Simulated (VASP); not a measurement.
# 2H-MoSSe monolayer: relaxation and electronic structure, part 2 of 3

Aim: model 2H-MoSSe monolayer by a slab and find how far its highest filled level lies below the vacuum.

VASP 6.6.1; PBE with D3(BJ), no spin polarisation; plane waves and PAW (Se, Mo, S).

So far. Step 2 (Relaxing the slab): The run ended after 9 ionic steps, 0.137 eV below its first step, once forces and stress met EDIFFG = -0.02.

## 3. Potential and states of the slab

A static run writes the electrostatic potential without exchange and correlation (LVHAR), which is flat in the vacuum and gives the level to count from. The dipole correction cancels the field that unlike faces would set up across the vacuum.

The input, INCAR:

```
SYSTEM = MoSeS
PREC = Normal
ENCUT = 340
EDIFF = 1E-06
NELM = 120
ISMEAR = -1
SIGMA = 0.05
LREAL = .FALSE.
ALGO = Fast
GGA = PE
IVDW = 12
NBANDS = 22
LORBIT = 11
LWAVE = .FALSE.
LCHARG = .TRUE.
IDIPOL = 3
LDIPOL = .TRUE.
DIPOL = 0.5 0.5 0.502
LVHAR = .TRUE.
LVACPOTAV = .TRUE.
LELF = .TRUE.
NEDOS = 1500
```

The input, POSCAR:

```
MoSeS
1.0
    3.2153530674      0.0000000000      0.0000000000
   -1.6076765337      2.7845774385      0.0000000000
    0.0000000000      0.0000000000     21.3930713782
Se Mo S
1 1 1
Direct
    0.3333333333      0.6666666667      0.4244974201
    0.0000000000      0.0000000000      0.5044786957
    0.3333333333      0.6666666667      0.5762540718
```

The input, KPOINTS:

```
Automatic mesh
0
Gamma
12 12 1
0 0 0
```

PAW data sets: Se, Mo and S (PBE family, release 64).

Started as:

```
$ mpirun -np 2 vasp_std
```

Log:

```text
[banner, memory and clock lines left out]
running    2 mpi-ranks, on    1 nodes
 distrk:  each k-point on    2 cores,    1 groups
 distr:  one band on    1 cores,    2 groups

 POSCAR found type information on POSCAR SeMoS
 POSCAR found :  3 types and       3 ions
 LDA part: xc-table for (Slater+PW92), standard interpolation
 POSCAR, INCAR and KPOINTS ok, starting setup
 FFT: planning ... GRIDC
 FFT: planning ... GRID_SOFT
 FFT: planning ... GRID
 WAVECAR not read
 entering main loop
       N       E                     dE             d eps       ncg     rms          rms(c)
DAV:   1     0.909712239295E+02    0.90971E+02   -0.47277E+03   844   0.429E+02
DAV:   2    -0.126424626082E+02   -0.10361E+03   -0.94704E+02  1088   0.121E+02
DAV:   3    -0.220004232524E+02   -0.93580E+01   -0.92306E+01  1048   0.394E+01
DAV:   4    -0.221644765990E+02   -0.16405E+00   -0.16393E+00  1084   0.626E+00
DAV:   5    -0.221681711341E+02   -0.36945E-02   -0.36943E-02  1102   0.883E-01    0.223E+01
RMM:   6    -0.212263039537E+02    0.94187E+00   -0.24348E+00  1007   0.591E+00    0.779E+00
RMM:   7    -0.210565138772E+02    0.16979E+00   -0.67286E-01   965   0.328E+00    0.664E+00
RMM:   8    -0.208542314042E+02    0.20228E+00   -0.39539E-01  1034   0.259E+00    0.996E-01
RMM:   9    -0.208436199804E+02    0.10611E-01   -0.35156E-02  1145   0.104E+00    0.305E-01
RMM:  10    -0.208414765649E+02    0.21434E-02   -0.47723E-03  1093   0.345E-01    0.233E-01
RMM:  11    -0.208407329481E+02    0.74362E-03   -0.14741E-03  1101   0.173E-01    0.673E-02
RMM:  12    -0.208406427209E+02    0.90227E-04   -0.31247E-04  1118   0.825E-02    0.360E-02
RMM:  13    -0.208407358386E+02   -0.93118E-04   -0.20957E-04  1150   0.555E-02    0.476E-02
RMM:  14    -0.208408876227E+02   -0.15178E-03   -0.34073E-05  1148   0.279E-02    0.119E-02
RMM:  15    -0.208411572830E+02   -0.26966E-03   -0.53811E-05  1172   0.261E-02    0.878E-03
RMM:  16    -0.208412364407E+02   -0.79158E-04   -0.70159E-06  1158   0.129E-02    0.415E-03
RMM:  17    -0.208412926767E+02   -0.56236E-04   -0.33553E-06  1098   0.756E-03    0.538E-03
RMM:  18    -0.208413209222E+02   -0.28246E-04   -0.71894E-07   999   0.400E-03    0.162E-03
RMM:  19    -0.208413259725E+02   -0.50503E-05   -0.23834E-07   976   0.207E-03    0.119E-03
RMM:  20    -0.208413290806E+02   -0.31081E-05   -0.14517E-07   950   0.150E-03    0.347E-04
RMM:  21    -0.208413297490E+02   -0.66833E-06   -0.17026E-08   785   0.789E-04
|                                                                             |
|           W    W    AA    RRRRR   N    N  II  N    N   GGGG   !!!           |
|           W    W   A  A   R    R  NN   N  II  NN   N  G    G  !!!           |
|           W    W  A    A  R    R  N N  N  II  N N  N  G       !!!           |
|           W WW W  AAAAAA  RRRRR   N  N N  II  N  N N  G  GGG   !            |
|           WW  WW  A    A  R   R   N   NN  II  N   NN  G    G                |
|           W    W  A    A  R    R  N    N  II  N    N   GGGG   !!!           |
|                                                                             |
|     Did not find any points to average over, which means that no vacuum     |
|     field-free region was found. Please increase the size of  your cell     |
|     in the dimension of the dipole correction to obtain accurate            |
|     workfunction values.                                                    |
|                                                                             |

   1 F= -.21843364E+02 E0= -.21843364E+02  d E =-.675699E-08
```

Wall time 12 s (2 MPI ranks of AMD EPYC 9R14 (Zen 4), shared host); peak memory 0.29 GiB.

From OUTCAR (step 3):

```text
  LATTYP: Found a hexagonal cell.
 ALAT       =     3.2153530674
 C/A-ratio  =     6.6534128383

The static configuration has the point symmetry C_3v.

 Found     19 irreducible k-points:

   k-points           NKPTS =     19   k-points in BZ     NKDIM =     19   number of bands    NBANDS=     22

   dimension x,y,z NGX =    16 NGY =   16 NGZ =   96
   dimension x,y,z NGXF=    32 NGYF=   32 NGZF=  192

   ENCUT  =  340.0 eV  24.99 Ry    5.00 a.u.   4.83  4.83 32.16*2*pi/ulx,y,z

   NELECT =      18.0000    total number of electrons

 dipolmoment           0.000000      0.000000      0.037312 electrons x Angstroem

 E-fermi :  -1.6912

 k-point     1 :       0.0000    0.0000    0.0000
  band No.  band energies     occupation
    ...
      5      -4.9203      2.00000
      6      -4.4966      2.00000
      7      -3.6433      2.00000
      8      -3.6433      2.00000
      9      -2.6207      2.00000
     10       0.3962      0.00000
     11       0.3962      0.00000
     12       0.7244      0.00000
     13       0.7244      0.00000
     14       2.2204      0.00000
    ...

 k-point     2 :       0.0833   -0.0000    0.0000
  band No.  band energies     occupation
    ...
      5      -4.8386      2.00000
      6      -4.6813      2.00000
      7      -3.7819      2.00000
      8      -3.5845      2.00000
      9      -2.6444      2.00000
     10       0.2068      0.00000
     11       0.3094      0.00000
     12       0.4635      0.00000
     13       0.6747      0.00000
     14       2.3966      0.00000
    ...

 Edisp (eV)   -1.00203

  Total      -0.08300    -0.08300    -0.12685     0.00000     0.00000     0.00000
  in kB      -0.69426    -0.69426    -1.06109     0.00000     0.00000     0.00000
  external pressure =       -0.82 kB  Pullay stress =        0.00 kB

  energy-cutoff  :      340.00
  volume of cell :      191.54
      direct lattice vectors                 reciprocal lattice vectors
     3.215353067  0.000000000  0.000000000     0.311007836  0.179560458  0.000000000
    -1.607676534  2.784577438  0.000000000     0.000000000  0.359120916  0.000000000
     0.000000000  0.000000000 21.393071378     0.000000000  0.000000000  0.046744106

 POSITION                                       TOTAL-FORCE (eV/Angst)
 -----------------------------------------------------------------------------------
     -0.00000      1.85638      9.08130         0.000000     -0.000000      0.013242
      0.00000      0.00000     10.79235        -0.000000     -0.000000      0.000765
     -0.00000      1.85638     12.32784        -0.000000      0.000000     -0.014006
 -----------------------------------------------------------------------------------
    total drift:                                0.000001     -0.000003      0.000472

  FREE ENERGIE OF THE ION-ELECTRON SYSTEM (eV)
  ---------------------------------------------------
  free  energy   TOTEN  =       -21.8433642012 eV

  energy  without entropy=      -21.8433641945  energy(sigma->0) =      -21.84336420

 vacuum level on the upper side and lower side of the slab         3.479         2.725

 total charge
# of ion       s       p       d       tot
------------------------------------------
    1        1.481   2.330   0.064   3.875
    2        0.406   0.570   4.410   5.385
    3        1.362   2.331   0.000   3.694
--------------------------------------------------
tot          3.249   5.231   4.473  12.953

[... 2 parts as in an earlier step ...]

[... 6 further parts left out ...]
```

This step gave:

| Quantity | Value |
| --- | --- |
| electronic cycles | 21 |
| free energy (TOTEN) | -21.84 eV |
| dipole moment | 0, 0, 0.03731 e·Å |
| vacuum levels | 3.479, 2.725 eV |
| ionisation potentials of the upper and lower face | 5.987, 5.233 eV |
| electron affinities of the upper and lower face | 4.313, 3.559 eV |

The density of states has structure finer than the step of the table below, so its rows give means over 2 eV, whole bins alone (the curve runs from -12.0 to 9.67 eV). Peaks (eV: height): total -3.8: 5.37, 8.3: 5.22, 9.1: 5.36, 9.6: 6.68; Se s -3.7: 0.102, 1.9: 0.046, 8.3: 0.0722, 9.6: 0.0648; Se p -3.7: 0.824, -3.1: 0.732, -1.7: 0.820, -1.4: 1.04; Se d 8.0: 0.193, 8.3: 0.226, 8.7: 0.164, 9.2: 0.232; Mo s -3.7: 0.298, 6.8: 0.257, 8.0: 0.235, 8.3: 0.320.

Density of states against energy, zero at the valence-band top; means over each step; 7 of 9 lines; values in states/eV/cell:

```
energy (eV)  total     Se s    Se p     Se d     Mo s     Mo p    Mo d
         -8      0        0       0        0        0        0       0
         -6  0.728  0.00390   0.142  0.00286   0.0549   0.0157   0.140
         -4   2.56   0.0296   0.396   0.0100   0.0813   0.0867   0.626
         -2   2.59   0.0150   0.504   0.0133   0.0122   0.0978   0.779
          0   1.13  0.00186   0.114  0.00500  0.00698   0.0324   0.565
          2   2.42   0.0168   0.208   0.0237   0.0158   0.0227    1.45
          4   1.62   0.0165   0.209   0.0197  0.00251  0.00910   0.758
          6   1.38  0.00695  0.0238   0.0322   0.0794   0.0313  0.0599
          8   3.06   0.0272  0.0672    0.105    0.126   0.0926   0.103
```

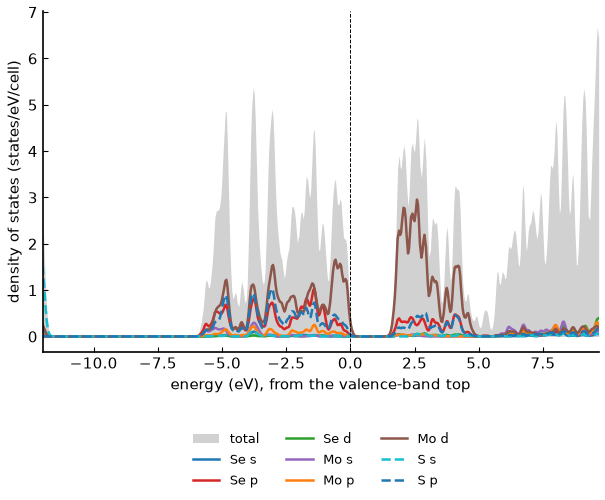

Density of states, plotted against energy.

Zero at the Fermi level. Planar average of the electrostatic potential against height:

```
height (Å)  planar average of the electrostatic potential (eV)
         0                                                4.80
         2                                                4.42
         4                                                4.42
         6                                                4.41
         8                                                2.19
        10                                               -5.12
        12                                               -11.7
        14                                                4.91
        16                                                5.17
        18                                                5.17
        20                                                5.17
```

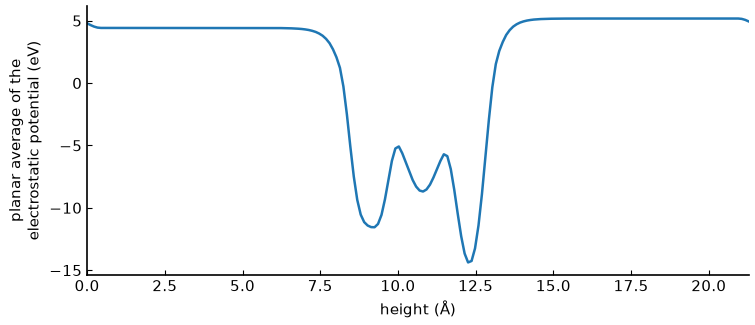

Planar average of the electrostatic potential against height.

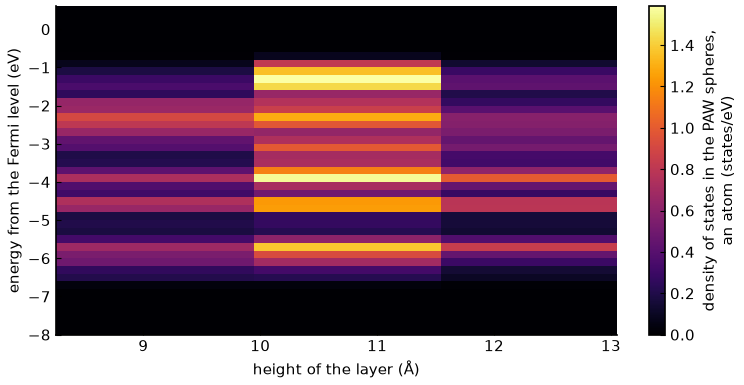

Density of states in the PAW spheres, an atom over height of the layer and energy from the Fermi level.

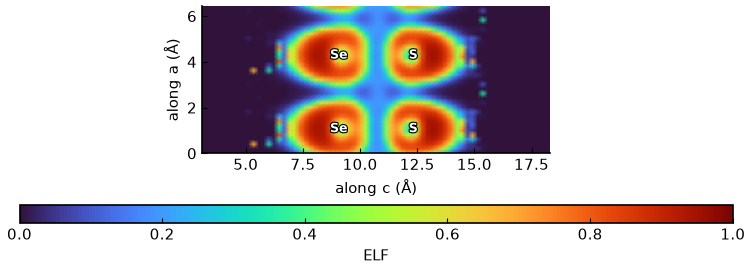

ELF in the ca plane at fractional y = 0.667, with atoms of Se and S within 0.2 Å of it. It is the smooth field of the valence electrons, not physical close to the nuclei. The far vacuum is left out of the map.

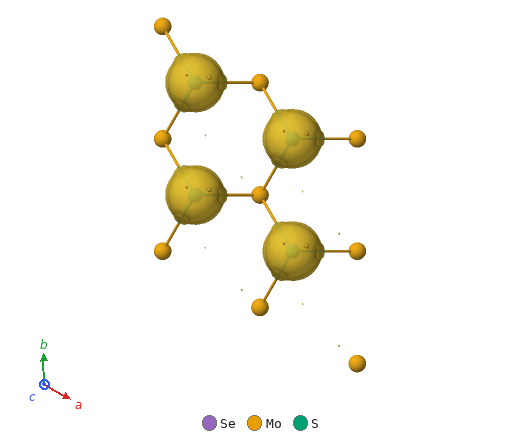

Surface of ELF = 0.85. 2×2×1 cells are drawn. Bonds to atoms that aren't drawn are left out.

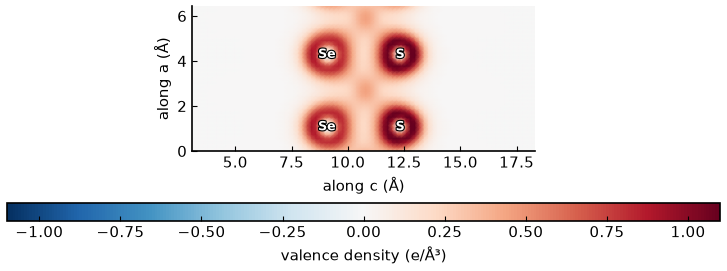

Valence density in the ca plane at fractional y = 0.667, with atoms of Se and S within 0.2 Å of it. It is the smooth field of the valence electrons, not physical close to the nuclei. The far vacuum is left out of the map.

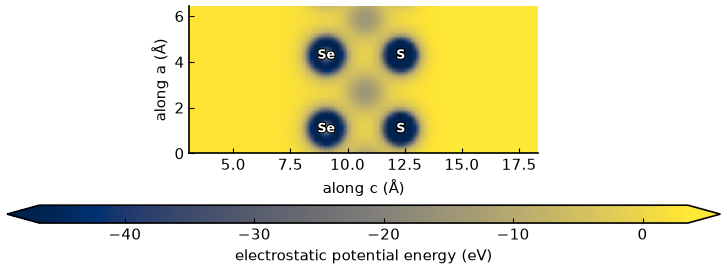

Electrostatic potential energy in the ca plane at fractional y = 0.667, with atoms of Se and S within 0.2 Å of it. With pseudopotentials it is smooth inside the atoms' cores, unlike the true potential. The far vacuum is left out of the map.

The map of layer states is cut here 0.5 eV above the Fermi level, so it leaves out the states above that.

The vacuum level lies 5.99 eV above the highest filled level at the upper face; the two faces differ by 0.75 eV, the step that the slab's dipole of 0.037 e·Å makes.

VASP counts the dipole in electrons times Å, so a positive number points the physical dipole along −c.

The program found no field-free point at its default tolerance, but its printed level agrees with the flat part of the planar average.

## 4. The slab in a field, field -0.1

A field across the slab, with the atoms held, gives the electronic response: the dipole changes linearly with the field, and the energy has a linear term from the slab's own dipole and a quadratic one from its polarisability.

The input, INCAR:

```
SYSTEM = MoSeS
PREC = Normal
ENCUT = 340
EDIFF = 1E-06
NELM = 120
ISMEAR = -1
SIGMA = 0.05
LREAL = .FALSE.
ALGO = Fast
GGA = PE
IVDW = 12
NBANDS = 15
LORBIT = 11
LWAVE = .FALSE.
LCHARG = .FALSE.
KPAR = 2
IDIPOL = 3
LDIPOL = .TRUE.
DIPOL = 0.5 0.5 0.502
EFIELD = -0.1
LVHAR = .TRUE.
```

POSCAR is that of step 3.

KPOINTS is that of step 3.

Started as:

```
$ mpirun -np 2 vasp_std
```

Log:

```text
[... set-up lines as in an earlier step ...]
 entering main loop
       N       E                     dE             d eps       ncg     rms          rms(c)
DAV:   1     0.107889927125E+03    0.10789E+03   -0.50881E+03   578   0.638E+02
DAV:   2    -0.108642043617E+02   -0.11875E+03   -0.11030E+03   854   0.156E+02
DAV:   3    -0.219264100704E+02   -0.11062E+02   -0.10918E+02   787   0.585E+01
DAV:   4    -0.221428704553E+02   -0.21646E+00   -0.21593E+00   720   0.965E+00
DAV:   5    -0.221482146664E+02   -0.53442E-02   -0.53432E-02   795   0.143E+00    0.223E+01
RMM:   6    -0.212069481237E+02    0.94127E+00   -0.34717E+00   619   0.994E+00    0.735E+00
RMM:   7    -0.210055182064E+02    0.20143E+00   -0.10269E+00   618   0.592E+00    0.650E+00
RMM:   8    -0.208469080604E+02    0.15861E+00   -0.55263E-01   634   0.436E+00    0.103E+00
RMM:   9    -0.208408002712E+02    0.61078E-02   -0.65381E-02   683   0.191E+00    0.331E-01
RMM:  10    -0.208387442451E+02    0.20560E-02   -0.11111E-02   677   0.662E-01    0.198E-01
RMM:  11    -0.208381268656E+02    0.61738E-03   -0.26226E-03   688   0.328E-01    0.101E-01
RMM:  12    -0.208382294006E+02   -0.10254E-03   -0.79604E-04   752   0.152E-01    0.481E-02
RMM:  13    -0.208384537119E+02   -0.22431E-03   -0.39303E-04   683   0.102E-01    0.689E-02
RMM:  14    -0.208384646293E+02   -0.10917E-04   -0.65093E-05   712   0.492E-02    0.294E-02
RMM:  15    -0.208386863187E+02   -0.22169E-03   -0.92544E-05   692   0.472E-02    0.256E-02
RMM:  16    -0.208388325908E+02   -0.14627E-03   -0.46219E-05   705   0.325E-02    0.158E-02
RMM:  17    -0.208388818883E+02   -0.49297E-04   -0.10634E-05   672   0.184E-02    0.498E-03
RMM:  18    -0.208389102803E+02   -0.28392E-04   -0.36589E-06   581   0.100E-02    0.330E-03
RMM:  19    -0.208389248544E+02   -0.14574E-04   -0.24337E-06   543   0.805E-03    0.280E-03
RMM:  20    -0.208389276612E+02   -0.28068E-05   -0.48947E-07   466   0.430E-03    0.152E-03
RMM:  21    -0.208389282357E+02   -0.57455E-06   -0.19805E-07   388   0.237E-03
   1 F= -.21840963E+02 E0= -.21840963E+02  d E =-.706223E-08
```

Run time: 8.6 s. Hardware: 2 MPI ranks; peak memory 0.32 GiB; 16 s of CPU time.

Parts of OUTCAR (step 4):

```text
The static configuration has the point symmetry C_3v.

 Found     19 irreducible k-points:

   NELECT =      18.0000    total number of electrons

 dipolmoment           0.000000      0.000000      0.010822 electrons x Angstroem

 E-fermi :  -1.6976

 k-point     1 :       0.0000    0.0000    0.0000
  band No.  band energies     occupation
    ...
      5      -4.9238      2.00000
      6      -4.5092      2.00000
      7      -3.6495      2.00000
      8      -3.6495      2.00000
      9      -2.6182      2.00000
     10       0.3952      0.00000
     11       0.3952      0.00000
     12       0.7146      0.00000
     13       0.7146      0.00000
     14       1.9722      0.00000
    ...

 k-point     2 :       0.0833   -0.0000    0.0000
  band No.  band energies     occupation
    ...
      5      -4.8417      2.00000
      6      -4.6904      2.00000
      7      -3.7885      2.00000
      8      -3.5945      2.00000
      9      -2.6415      2.00000
     10       0.2012      0.00000
     11       0.3034      0.00000
     12       0.4634      0.00000
     13       0.6641      0.00000
     14       2.1392      0.00000
    ...

 Edisp (eV)   -1.00203

  Total      -0.08396    -0.08396    -0.12808     0.00000     0.00000     0.00000
  in kB      -0.70234    -0.70234    -1.07137     0.00000     0.00000     0.00000
  external pressure =       -0.83 kB  Pullay stress =        0.00 kB

 POSITION                                       TOTAL-FORCE (eV/Angst)
 -----------------------------------------------------------------------------------
     -0.00000      1.85638      9.08130         0.000000     -0.000000      0.017599
      0.00000      0.00000     10.79235        -0.000000      0.000000     -0.007176
     -0.00000      1.85638     12.32784        -0.000000     -0.000000     -0.010424
 -----------------------------------------------------------------------------------
    total drift:                                0.000001     -0.000003      0.000465

  FREE ENERGIE OF THE ION-ELECTRON SYSTEM (eV)
  ---------------------------------------------------
  free  energy   TOTEN  =       -21.8409626880 eV

  energy  without entropy=      -21.8409626809  energy(sigma->0) =      -21.84096268

 vacuum level on the upper side and lower side of the slab         4.241         1.972

 total charge
# of ion       s       p       d       tot
------------------------------------------
    1        1.481   2.332   0.063   3.876
    2        0.406   0.569   4.409   5.385
    3        1.363   2.330   0.000   3.693
--------------------------------------------------
tot          3.249   5.231   4.473  12.953

[... 8 parts as in an earlier step ...]

[... 5 further parts left out ...]
```

This step gave:

```yaml
fermi_energy: -1.698 eV
dipole_moment: 0, 0, 0.01082 e·Å
gap_on_the_k_mesh: 1.674 eV
least_direct_gap_on_the_k_mesh: 1.674 eV
```

Zero at the Fermi level. Planar average of the electrostatic potential against height:

```
height (Å)  planar average of the electrostatic potential (eV)
         0                                                4.80
         1                                                3.73
         2                                                3.82
         3                                                3.92
         4                                                4.02
         5                                                4.12
         6                                                4.22
         7                                                4.21
         8                                                2.16
         9                                               -11.4
        10                                               -5.13
        11                                               -8.24
        12                                               -11.7
        13                                               -1.16
        14                                                4.99
        15                                                5.33
        16                                                5.44
        17                                                5.54
        18                                                5.64
        19                                                5.74
        20                                                5.84
        21                                                5.90
```

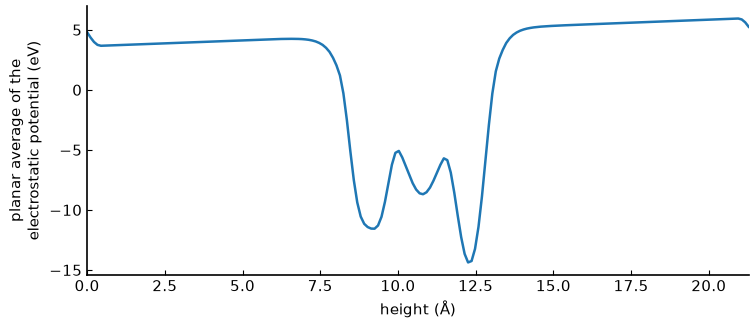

Planar average of the electrostatic potential against height.

Energy at zero smearing: -21.84096 eV.

(Continued in part 3 of 3.)

[Lines on the potential files, build, host, timing and source positions are cut from VASP's logs without a mark.]

[Logs are printed without paths, hosts, clocks, repeated set-up lines and the standing remarks that a program may print on its own settings, such as how far it seeks lower states.]

[Hosts, paths, dates, database ids (printed as entryN), source tags and the programs' standing remarks are cut or masked in the printed files.]

[Runs that stopped without an error message from VASP are left out.]

[In band tables of VASP the shares of atoms and orbitals are scaled to a sum of 1 inside the atoms' spheres.]
